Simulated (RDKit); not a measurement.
## Run report: C₂H₆ClNSi, geometry relaxation

System: C₂H₆ClNSi.
Method: UFF (RDKit 2026.09.1).

The geometry comes from this level: PBE0-D4/def2-TZVP.

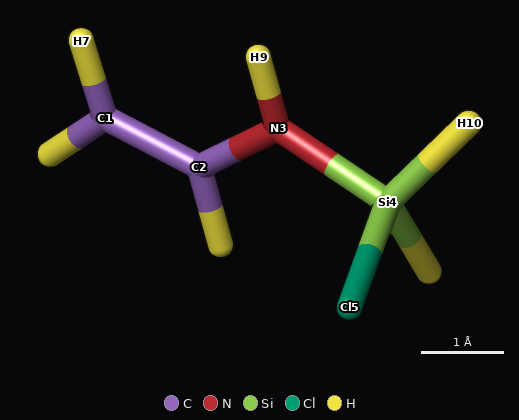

Figure 1. The structure as given in the input (stick view, seen at a tilt; atoms are numbered from 1 in the order of the input).

Summary

- outcome: converged
- total energy: 0.000735 hartree
- hardware: 1 thread of Intel Xeon @ 2.50GHz (Skylake/Cascade Lake), 12 GiB of memory available, shared host
- peak memory: 0.075 GiB

Input (job.py)
```python
# UFF minimise with RDKit
import json
import numpy as np
from rdkit import Chem
from rdkit.Chem import AllChem
from rdkit.Chem import rdDetermineBonds

m = Chem.MolFromXYZFile("mol.xyz")
rdDetermineBonds.DetermineBonds(m, charge=0)
print("perceived SMILES:", Chem.MolToSmiles(Chem.RemoveHs(m)))
symbols = [a.GetSymbol() for a in m.GetAtoms()]
start = m.GetConformer().GetPositions().copy()

ff = AllChem.UFFGetMoleculeForceField(m)
e0 = ff.CalcEnergy()
print(f"start   E = {e0:.5f} kcal/mol")
path, flag, n = [], 1, 0
while flag and n < 2000:
    flag = ff.Minimize(maxIts=20, forceTol=0.0001)
    n += 20
    path.append((n, ff.CalcEnergy(), m.GetConformer().GetPositions().tolist()))
    print(f"{n:5d}   E = {path[-1][1]:.5f} kcal/mol")
print("converged" if flag == 0 else "iteration limit reached")
final = m.GetConformer().GetPositions()
for a, p in zip(symbols, final):
    print(f"{a:<2} {p[0]:11.5f} {p[1]:11.5f} {p[2]:11.5f}")
print(f"energy gained {e0 - path[-1][1]:.4f} kcal/mol")
json.dump(dict(symbols=symbols, start=start.tolist(), start_energy=e0, energy=path[-1][1], final=final.tolist(), path=path, success=flag == 0), open("results.json", "w"))
```

File mol.xyz
```
11

C      0.281900     2.050400     0.644700
C     -0.164600     0.953500     0.039600
N      0.494200    -0.264700    -0.038900
Si    -0.196000    -1.732800    -0.584600
Cl    -1.342800    -2.696800     0.832700
H     -0.304700     2.957600     0.626700
H      1.232900     2.073400     1.165800
H     -1.124900     0.965800    -0.469700
H      1.379100    -0.290600     0.446900
H      0.911900    -2.646300    -0.931400
H     -1.101500    -1.426300    -1.711300
```

Launched with:
```bash
python job.py
```

Output
```
perceived SMILES: C=CN[SiH2]Cl
start   E = 10.13465 kcal/mol
   20   E = 1.00062 kcal/mol
   40   E = 0.50880 kcal/mol
   60   E = 0.46242 kcal/mol
   80   E = 0.46126 kcal/mol
  100   E = 0.46123 kcal/mol
  120   E = 0.46123 kcal/mol
  140   E = 0.46123 kcal/mol
converged
C      0.26084     2.05313     0.64005
C     -0.26194     0.92199     0.17740
N      0.54851    -0.24241     0.00035
Si    -0.16318    -1.76238    -0.62410
Cl    -1.65527    -2.42735     0.68608
H     -0.36506     2.92650     0.76922
H      1.31152     2.11810     0.89285
H     -1.31727     0.88917    -0.06616
H      1.56841    -0.22659     0.22619
H      0.88620    -2.78693    -0.72980
H     -0.74726    -1.52002    -1.95159
energy gained 9.6734 kcal/mol
```

Trajectory as extended XYZ (Å, eV, eV/Å), 7 frames, from step=20 to step=140
```
11
Properties=species:S:1:pos:R:3 step=20 energy=0.04339
C     0.2683    2.0597    0.6271
C    -0.2439    0.9458    0.1111
N     0.5321   -0.2523    0.0409
Si   -0.1869   -1.7595   -0.6117
Cl   -1.4808   -2.5815    0.8235
H    -0.3300    2.9585    0.6726
H     1.2732    2.0766    1.0369
H    -1.2534    0.9683   -0.2959
H     1.5216   -0.2818    0.3885
H     0.8836   -2.7212   -0.9145
H    -0.9183   -1.4694   -1.8579
11
Properties=species:S:1:pos:R:3 step=40 energy=0.02206
C     0.2613    2.0524    0.6428
C    -0.2580    0.9260    0.1620
N     0.5492   -0.2424   -0.0012
Si   -0.1663   -1.7618   -0.6228
Cl   -1.6349   -2.4499    0.7093
H    -0.3657    2.9300    0.7612
H     1.3084    2.1061    0.9296
H    -1.3088    0.9046   -0.1168
H     1.5686   -0.2332    0.2344
H     0.8938   -2.7768   -0.7412
H    -0.7819   -1.5119   -1.9369
11
Properties=species:S:1:pos:R:3 step=60 energy=0.02005
C     0.2609    2.0530    0.6401
C    -0.2620    0.9225    0.1762
N     0.5484   -0.2425    0.0005
Si   -0.1640   -1.7622   -0.6236
Cl   -1.6520   -2.4307    0.6902
H    -0.3642    2.9277    0.7674
H     1.3104    2.1164    0.8985
H    -1.3168    0.8923   -0.0724
H     1.5685   -0.2277    0.2268
H     0.8861   -2.7853   -0.7327
H    -0.7498   -1.5203   -1.9506
11
Properties=species:S:1:pos:R:3 step=80 energy=0.02000
C     0.2609    2.0532    0.6400
C    -0.2619    0.9221    0.1770
N     0.5485   -0.2424    0.0003
Si   -0.1632   -1.7624   -0.6240
Cl   -1.6547   -2.4281    0.6865
H    -0.3649    2.9266    0.7691
H     1.3114    2.1177    0.8938
H    -1.3171    0.8897   -0.0673
H     1.5683   -0.2267    0.2263
H     0.8863   -2.7866   -0.7301
H    -0.7481   -1.5201   -1.9511
11
Properties=species:S:1:pos:R:3 step=100 energy=0.02000
C     0.2608    2.0531    0.6401
C    -0.2619    0.9220    0.1773
N     0.5485   -0.2424    0.0003
Si   -0.1632   -1.7624   -0.6241
Cl   -1.6551   -2.4275    0.6863
H    -0.3650    2.9265    0.7691
H     1.3115    2.1180    0.8931
H    -1.3172    0.8893   -0.0665
H     1.5684   -0.2266    0.2263
H     0.8862   -2.7869   -0.7300
H    -0.7474   -1.5200   -1.9515
11
Properties=species:S:1:pos:R:3 step=120 energy=0.02000
C     0.2608    2.0531    0.6401
C    -0.2619    0.9220    0.1774
N     0.5485   -0.2424    0.0004
Si   -0.1632   -1.7624   -0.6241
Cl   -1.6553   -2.4274    0.6861
H    -0.3651    2.9265    0.7692
H     1.3115    2.1181    0.8929
H    -1.3173    0.8892   -0.0662
H     1.5684   -0.2266    0.2262
H     0.8862   -2.7869   -0.7298
H    -0.7473   -1.5200   -1.9516
11
Properties=species:S:1:pos:R:3 step=140 energy=0.02000
C     0.2608    2.0531    0.6401
C    -0.2619    0.9220    0.1774
N     0.5485   -0.2424    0.0003
Si   -0.1632   -1.7624   -0.6241
Cl   -1.6553   -2.4274    0.6861
H    -0.3651    2.9265    0.7692
H     1.3115    2.1181    0.8929
H    -1.3173    0.8892   -0.0662
H     1.5684   -0.2266    0.2262
H     0.8862   -2.7869   -0.7298
H    -0.7473   -1.5200   -1.9516
```

Run time: the RDKit run behind this (11 atoms in its input) took 0.28 s of wall time on one thread of Intel Xeon Platinum 8175M (Skylake/Cascade Lake). The machine was shared, so the time is rough.
